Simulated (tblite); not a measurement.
Saddle-point search of CH₉B₆N

System: CH₉B₆N (nido-B6H10 (CN for H, site c on B)).
Method: GFN2-xTB saddle search (eigenvector following) and harmonic vibrations, gas phase (tblite 0.8.0).

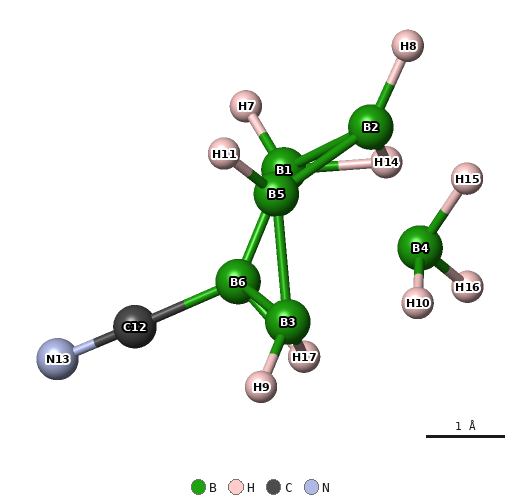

Figure 1. The input geometry (ball-and-stick view, seen at a tilt; atoms are numbered from 1 in the order of the input). Bond lengths as drawn: B–B 1.62 to 1.72 Å, B–C 1.52 Å, B–H 1.17 to 1.33 Å and C–N 1.15 Å.

The input:
```
{"job": {"xc": "GFN2-xTB", "basis": "xTB", "kind": "saddle"}, "charge": 0, "multiplicity": 1}
B     -1.020079    -1.170369     0.015382
B     -1.140000     0.107190     1.151411
B      1.101091     0.505406    -0.564291
B     -0.118981     1.696557     0.458392
B      0.449644    -0.218452     0.783330
B      0.245072    -0.927699    -0.973843
H     -1.533856    -2.183041     0.317684
H     -1.760093     0.205252     2.136727
H      2.163159     0.879691    -0.877296
H      0.850062     2.385994     0.384550
H      1.180085    -0.548508     1.645276
C      1.009448    -1.998719    -1.730511
N      1.533547    -2.838493    -2.318074
H     -1.886609    -0.164904     0.112944
H     -0.531072     2.110170     1.497399
H     -0.878146     1.926040    -0.432592
H      0.336727     0.233885    -1.606489
```

The first line tells a small driver script what to run in tblite; the rest is the geometry in Å.

Command:
```bash
OMP_NUM_THREADS=1 python <driver script> task.json out
```

Output:
```
step      E/eV     max force
  0    -460.07590   0.0272
  1    -460.08237   0.2095
  2    -460.08046   0.0782
  3    -460.07825   0.0239
  4    -460.08052   0.0228
  5    -460.08203   0.0571
  6    -460.08140   0.0181
  7    -460.08207   0.0216
  8    -460.08246   0.0247
  9    -460.08259   0.0165
 10    -460.08259   0.0010
lowest wavenumbers (cm-1): -429.6 112.3 121.1 212.8 273.7 295.3
```

Trajectory as extended XYZ (Å, eV, eV/Å), 11 frames, from step=0 to step=10:
```
17
Properties=species:S:1:pos:R:3:forces:R:3 step=0 energy=-460.07590
B    -1.0201   -1.1704    0.0154    0.0000  -0.0060   0.0070
B    -1.1400    0.1072    1.1514   -0.0050   0.0050  -0.0070
B     1.1011    0.5054   -0.5643   -0.0110  -0.0020  -0.0080
B    -0.1190    1.6966    0.4584    0.0090  -0.0020   0.0050
B     0.4496   -0.2185    0.7833   -0.0030  -0.0010  -0.0020
B     0.2451   -0.9277   -0.9738   -0.0030  -0.0080   0.0030
H    -1.5339   -2.1830    0.3177   -0.0030  -0.0010   0.0170
H    -1.7601    0.2053    2.1367   -0.0150   0.0110  -0.0150
H     2.1632    0.8797   -0.8773   -0.0160   0.0010  -0.0220
H     0.8501    2.3860    0.3846    0.0130  -0.0070   0.0140
H     1.1801   -0.5485    1.6453   -0.0030   0.0030   0.0000
C     1.0094   -1.9987   -1.7305    0.0100  -0.0010   0.0000
N     1.5335   -2.8385   -2.3181    0.0230   0.0130   0.0020
H    -1.8866   -0.1649    0.1129    0.0030  -0.0020  -0.0130
H    -0.5311    2.1102    1.4974    0.0140  -0.0090   0.0100
H    -0.8781    1.9260   -0.4326    0.0080   0.0140   0.0090
H     0.3367    0.2339   -1.6065   -0.0200  -0.0080   0.0000
17
Properties=species:S:1:pos:R:3:forces:R:3 step=1 energy=-460.08237
B    -1.0275   -1.1847    0.0285   -0.0030  -0.0010   0.0050
B    -1.1534    0.1157    1.1334   -0.0060  -0.0010   0.0040
B     1.0685    0.5003   -0.5885    0.0100   0.0030  -0.0060
B    -0.0945    1.6923    0.4773   -0.0080   0.0080  -0.0070
B     0.4395   -0.2224    0.7756    0.0000   0.0020  -0.0010
B     0.2331   -0.9489   -0.9688    0.0150  -0.0110  -0.0130
H    -1.5512   -2.1853    0.3538    0.0030   0.0070  -0.0030
H    -1.7955    0.2329    2.1027    0.0060   0.0000  -0.0100
H     2.1166    0.8780   -0.9432   -0.0190  -0.0040   0.0060
H     0.8873    2.3658    0.4156   -0.0010  -0.0050  -0.0040
H     1.1742   -0.5479    1.6348    0.0000  -0.0010  -0.0010
C     1.0388   -1.9942   -1.7206    0.0910  -0.1270  -0.0930
N     1.6174   -2.8047   -2.3013   -0.1050   0.1470   0.1060
H    -1.8843   -0.1657    0.0826    0.0020  -0.0040   0.0040
H    -0.4847    2.0975    1.5285   -0.0010  -0.0060  -0.0040
H    -0.8574    1.9614   -0.4010    0.0110  -0.0020   0.0110
H     0.2732    0.2100   -1.6095    0.0060  -0.0050   0.0050
17
Properties=species:S:1:pos:R:3:forces:R:3 step=2 energy=-460.08046
B    -1.0207   -1.1765    0.0194    0.0000  -0.0030   0.0030
B    -1.1462    0.1107    1.1404   -0.0020   0.0030  -0.0030
B     1.0862    0.5064   -0.5770   -0.0070  -0.0030  -0.0020
B    -0.1080    1.6949    0.4698    0.0050  -0.0020   0.0040
B     0.4461   -0.2188    0.7778   -0.0020  -0.0020   0.0000
B     0.2429   -0.9358   -0.9728   -0.0070   0.0000   0.0060
H    -1.5376   -2.1844    0.3314   -0.0040  -0.0030   0.0100
H    -1.7785    0.2160    2.1169   -0.0080   0.0070  -0.0040
H     2.1401    0.8861   -0.9093   -0.0040  -0.0010  -0.0120
H     0.8656    2.3785    0.4012    0.0080  -0.0030   0.0060
H     1.1783   -0.5461    1.6389   -0.0020   0.0010   0.0000
C     1.0220   -1.9999   -1.7239   -0.0290   0.0460   0.0320
N     1.5623   -2.8347   -2.3025    0.0540  -0.0410  -0.0390
H    -1.8837   -0.1664    0.0947    0.0000   0.0000  -0.0060
H    -0.5069    2.1004    1.5173    0.0070  -0.0010   0.0030
H    -0.8710    1.9453   -0.4124    0.0030   0.0060   0.0020
H     0.3092    0.2240   -1.6099   -0.0120  -0.0040   0.0000
17
Properties=species:S:1:pos:R:3:forces:R:3 step=3 energy=-460.07825
B    -1.0197   -1.1735    0.0179   -0.0010  -0.0050   0.0050
B    -1.1430    0.1093    1.1462   -0.0040   0.0030  -0.0050
B     1.0952    0.5054   -0.5692   -0.0080  -0.0020  -0.0060
B    -0.1145    1.6956    0.4632    0.0060  -0.0010   0.0040
B     0.4481   -0.2184    0.7816   -0.0030  -0.0010  -0.0010
B     0.2446   -0.9316   -0.9729   -0.0020  -0.0070   0.0020
H    -1.5343   -2.1841    0.3255   -0.0040  -0.0010   0.0120
H    -1.7693    0.2110    2.1272   -0.0110   0.0090  -0.0110
H     2.1541    0.8819   -0.8903   -0.0130  -0.0010  -0.0170
H     0.8565    2.3827    0.3912    0.0100  -0.0060   0.0090
H     1.1787   -0.5464    1.6440   -0.0020   0.0010  -0.0010
C     1.0143   -1.9993   -1.7288    0.0090  -0.0010   0.0000
N     1.5448   -2.8363   -2.3147    0.0200   0.0130   0.0020
H    -1.8851   -0.1663    0.1043    0.0020  -0.0010  -0.0090
H    -0.5203    2.1062    1.5060    0.0110  -0.0050   0.0070
H    -0.8755    1.9342   -0.4241    0.0070   0.0100   0.0080
H     0.3254    0.2297   -1.6073   -0.0170  -0.0070   0.0010
17
Properties=species:S:1:pos:R:3:forces:R:3 step=4 energy=-460.08052
B    -1.0194   -1.1776    0.0212   -0.0030  -0.0030   0.0040
B    -1.1469    0.1117    1.1397   -0.0040   0.0020  -0.0020
B     1.0871    0.5052   -0.5758   -0.0040  -0.0020  -0.0050
B    -0.1080    1.6949    0.4697    0.0030   0.0000   0.0010
B     0.4462   -0.2182    0.7795   -0.0020  -0.0010  -0.0010
B     0.2439   -0.9371   -0.9714   -0.0020  -0.0040   0.0010
H    -1.5354   -2.1855    0.3351   -0.0040   0.0010   0.0070
H    -1.7812    0.2183    2.1149   -0.0050   0.0060  -0.0070
H     2.1412    0.8852   -0.9083   -0.0110  -0.0030  -0.0100
H     0.8654    2.3790    0.4016    0.0070  -0.0050   0.0040
H     1.1774   -0.5439    1.6420   -0.0020  -0.0010  -0.0010
C     1.0210   -2.0003   -1.7263    0.0100  -0.0040  -0.0040
N     1.5601   -2.8332   -2.3101    0.0130   0.0180   0.0050
H    -1.8829   -0.1678    0.0931    0.0000  -0.0010  -0.0030
H    -0.5074    2.1011    1.5168    0.0070  -0.0020   0.0030
H    -0.8705    1.9450   -0.4134    0.0060   0.0050   0.0060
H     0.3094    0.2233   -1.6083   -0.0110  -0.0060   0.0010
17
Properties=species:S:1:pos:R:3:forces:R:3 step=5 energy=-460.08203
B    -1.0234   -1.1806    0.0239   -0.0010  -0.0020   0.0030
B    -1.1499    0.1134    1.1362   -0.0020   0.0010  -0.0010
B     1.0775    0.5038   -0.5829   -0.0010  -0.0010  -0.0030
B    -0.1013    1.6938    0.4741    0.0010   0.0010  -0.0010
B     0.4431   -0.2203    0.7765   -0.0010   0.0000   0.0000
B     0.2387   -0.9422   -0.9708    0.0020  -0.0060  -0.0020
H    -1.5433   -2.1849    0.3426   -0.0020   0.0010   0.0040
H    -1.7878    0.2246    2.1085   -0.0020   0.0030  -0.0030
H     2.1280    0.8835   -0.9265   -0.0070  -0.0030  -0.0040
H     0.8761    2.3727    0.4090    0.0030  -0.0040   0.0020
H     1.1763   -0.5464    1.6369   -0.0010  -0.0010   0.0000
C     1.0298   -1.9980   -1.7222    0.0270  -0.0340  -0.0250
N     1.5881   -2.8218   -2.3015   -0.0180   0.0470   0.0270
H    -1.8835   -0.1664    0.0877    0.0000  -0.0010  -0.0010
H    -0.4954    2.0977    1.5240    0.0030  -0.0010   0.0010
H    -0.8646    1.9541   -0.4055    0.0050   0.0020   0.0030
H     0.2917    0.2170   -1.6099   -0.0050  -0.0030   0.0010
17
Properties=species:S:1:pos:R:3:forces:R:3 step=6 energy=-460.08140
B    -1.0203   -1.1795    0.0230   -0.0020  -0.0020   0.0030
B    -1.1488    0.1129    1.1369   -0.0020   0.0010  -0.0010
B     1.0823    0.5047   -0.5795   -0.0040  -0.0020  -0.0030
B    -0.1044    1.6944    0.4725    0.0030   0.0000   0.0010
B     0.4448   -0.2188    0.7782   -0.0020  -0.0010   0.0000
B     0.2425   -0.9401   -0.9707   -0.0020  -0.0030   0.0010
H    -1.5378   -2.1857    0.3399   -0.0040   0.0000   0.0050
H    -1.7863    0.2222    2.1097   -0.0030   0.0040  -0.0030
H     2.1340    0.8856   -0.9179   -0.0070  -0.0030  -0.0070
H     0.8707    2.3763    0.4062    0.0060  -0.0040   0.0030
H     1.1767   -0.5439    1.6402   -0.0010  -0.0010  -0.0010
C     1.0251   -1.9999   -1.7246    0.0070  -0.0020  -0.0020
N     1.5715   -2.8290   -2.3069    0.0110   0.0140   0.0030
H    -1.8824   -0.1679    0.0887    0.0000   0.0000  -0.0020
H    -0.5008    2.0986    1.5216    0.0050  -0.0010   0.0010
H    -0.8676    1.9503   -0.4084    0.0040   0.0030   0.0030
H     0.3005    0.2197   -1.6089   -0.0080  -0.0040   0.0010
17
Properties=species:S:1:pos:R:3:forces:R:3 step=7 energy=-460.08207
B    -1.0228   -1.1810    0.0243   -0.0020  -0.0010   0.0020
B    -1.1503    0.1137    1.1355   -0.0010   0.0010  -0.0010
B     1.0773    0.5038   -0.5830   -0.0020  -0.0010  -0.0020
B    -0.1010    1.6938    0.4745    0.0020   0.0000   0.0000
B     0.4431   -0.2200    0.7767   -0.0010  -0.0010   0.0000
B     0.2394   -0.9427   -0.9705   -0.0010  -0.0030   0.0000
H    -1.5424   -2.1853    0.3436   -0.0030   0.0000   0.0040
H    -1.7891    0.2254    2.1071   -0.0020   0.0030  -0.0020
H     2.1273    0.8841   -0.9270   -0.0050  -0.0020  -0.0050
H     0.8763    2.3727    0.4095    0.0040  -0.0030   0.0020
H     1.1761   -0.5456    1.6375   -0.0010  -0.0010   0.0000
C     1.0298   -1.9982   -1.7225    0.0100  -0.0100  -0.0080
N     1.5870   -2.8220   -2.3024    0.0010   0.0200   0.0080
H    -1.8830   -0.1671    0.0865    0.0000   0.0000  -0.0010
H    -0.4947    2.0973    1.5247    0.0030   0.0000   0.0010
H    -0.8644    1.9547   -0.4048    0.0030   0.0020   0.0020
H     0.2914    0.2165   -1.6096   -0.0050  -0.0030   0.0010
17
Properties=species:S:1:pos:R:3:forces:R:3 step=8 energy=-460.08246
B    -1.0252   -1.1826    0.0260   -0.0010  -0.0010   0.0010
B    -1.1518    0.1145    1.1343   -0.0010   0.0000   0.0000
B     1.0725    0.5025   -0.5862   -0.0010  -0.0010  -0.0010
B    -0.0977    1.6931    0.4760    0.0010   0.0000   0.0000
B     0.4413   -0.2213    0.7755   -0.0010   0.0000   0.0000
B     0.2363   -0.9454   -0.9700    0.0010  -0.0030  -0.0010
H    -1.5470   -2.1850    0.3476   -0.0010   0.0000   0.0020
H    -1.7919    0.2289    2.1047   -0.0010   0.0020  -0.0010
H     2.1210    0.8820   -0.9356   -0.0030  -0.0020  -0.0020
H     0.8820    2.3687    0.4124    0.0020  -0.0020   0.0010
H     1.1754   -0.5473    1.6353   -0.0010   0.0000   0.0000
C     1.0344   -1.9962   -1.7208    0.0110  -0.0140  -0.0110
N     1.6022   -2.8138   -2.2992   -0.0070   0.0210   0.0110
H    -1.8838   -0.1664    0.0847    0.0000   0.0000   0.0000
H    -0.4892    2.0965    1.5271    0.0010   0.0000   0.0000
H    -0.8610    1.9586   -0.4020    0.0020   0.0010   0.0010
H     0.2825    0.2132   -1.6099   -0.0020  -0.0020   0.0010
17
Properties=species:S:1:pos:R:3:forces:R:3 step=9 energy=-460.08259
B    -1.0271   -1.1847    0.0286    0.0000   0.0000   0.0000
B    -1.1534    0.1156    1.1332    0.0000   0.0000   0.0000
B     1.0685    0.5005   -0.5882    0.0000   0.0000   0.0000
B    -0.0947    1.6924    0.4769    0.0000   0.0000   0.0000
B     0.4395   -0.2226    0.7756    0.0000   0.0000   0.0000
B     0.2337   -0.9487   -0.9685    0.0010  -0.0010  -0.0010
H    -1.5507   -2.1852    0.3532    0.0000   0.0000   0.0000
H    -1.7952    0.2335    2.1020    0.0000   0.0000   0.0000
H     2.1157    0.8788   -0.9424    0.0000   0.0000   0.0000
H     0.8875    2.3647    0.4146    0.0000   0.0000   0.0000
H     1.1741   -0.5484    1.6349    0.0000   0.0000   0.0000
C     1.0385   -1.9937   -1.7204    0.0060  -0.0110  -0.0080
N     1.6154   -2.8035   -2.3006   -0.0080   0.0120   0.0080
H    -1.8843   -0.1665    0.0830    0.0000   0.0000   0.0000
H    -0.4850    2.0967    1.5280    0.0000   0.0000   0.0000
H    -0.8570    1.9615   -0.4009    0.0000   0.0000   0.0000
H     0.2745    0.2095   -1.6090    0.0000   0.0000   0.0000
17
Properties=species:S:1:pos:R:3:forces:R:3 step=10 energy=-460.08259
B    -1.0272   -1.1847    0.0286    0.0000   0.0000   0.0000
B    -1.1534    0.1156    1.1332    0.0000   0.0000   0.0000
B     1.0684    0.5005   -0.5882    0.0000   0.0000   0.0000
B    -0.0947    1.6923    0.4769    0.0000   0.0000   0.0000
B     0.4395   -0.2226    0.7756    0.0000   0.0000   0.0000
B     0.2336   -0.9488   -0.9685    0.0000   0.0000   0.0000
H    -1.5508   -2.1852    0.3532    0.0000   0.0000   0.0000
H    -1.7952    0.2335    2.1021    0.0000   0.0000   0.0000
H     2.1157    0.8787   -0.9425    0.0000   0.0000   0.0000
H     0.8876    2.3646    0.4145    0.0000   0.0000   0.0000
H     1.1741   -0.5484    1.6348    0.0000   0.0000   0.0000
C     1.0385   -1.9936   -1.7204    0.0000  -0.0010   0.0000
N     1.6156   -2.8032   -2.3004    0.0000   0.0010   0.0000
H    -1.8844   -0.1665    0.0831    0.0000   0.0000   0.0000
H    -0.4849    2.0967    1.5280    0.0000   0.0000   0.0000
H    -0.8570    1.9615   -0.4009    0.0000   0.0000   0.0000
H     0.2744    0.2095   -1.6090    0.0000   0.0000   0.0000
```

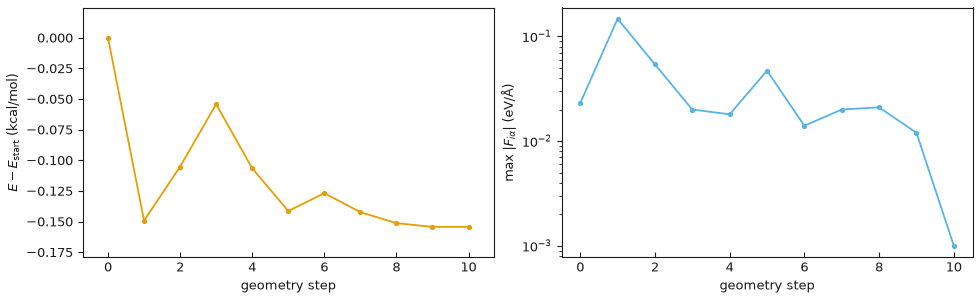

Figure 2. Progress of the saddle-point search, step by step (steps are counted from 0).

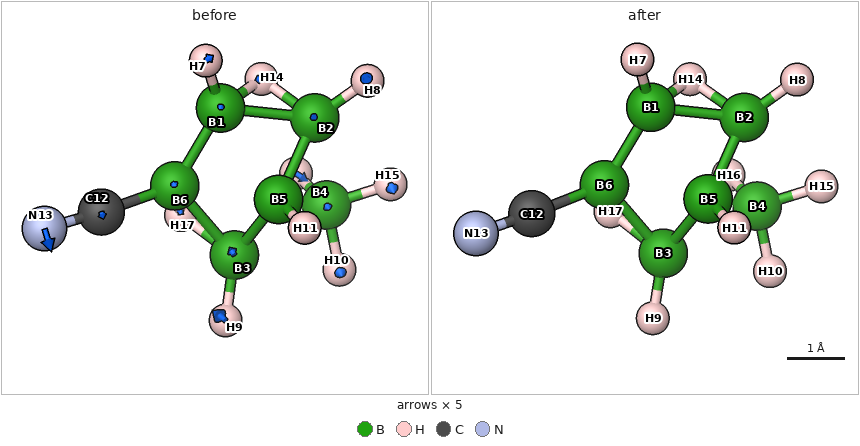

Figure 3. Before (left) and after (right) the saddle-point search, at one scale (ball-and-stick view, seen at a tilt). The blue arrows give the displacements, magnified 5 times. After 10 geometry steps the energy has fallen by 0.15 kcal/mol. The largest force component goes from 0.023 to 0.001 eV/Å. The atom that moves furthest after the best rigid fit is N13 (0.091 Å). Largest moves by element: N 0.091 Å, H 0.081 Å, B 0.041 Å, C 0.031 Å. Distances before and after: B3–H17 1.321 → 1.326 Å. (Atoms are counted from 1 in the order of the input.)

Key numbers:

```csv
quantity,value
outcome,converged
total energy,−460.0826 eV
point group,C1
hardware,"1 CPU thread, shared host"
wall time,2.5 s
peak memory,0.19 GiB
```

Hardware used: one thread of Arm Neoverse V2. The machine was shared with other jobs.
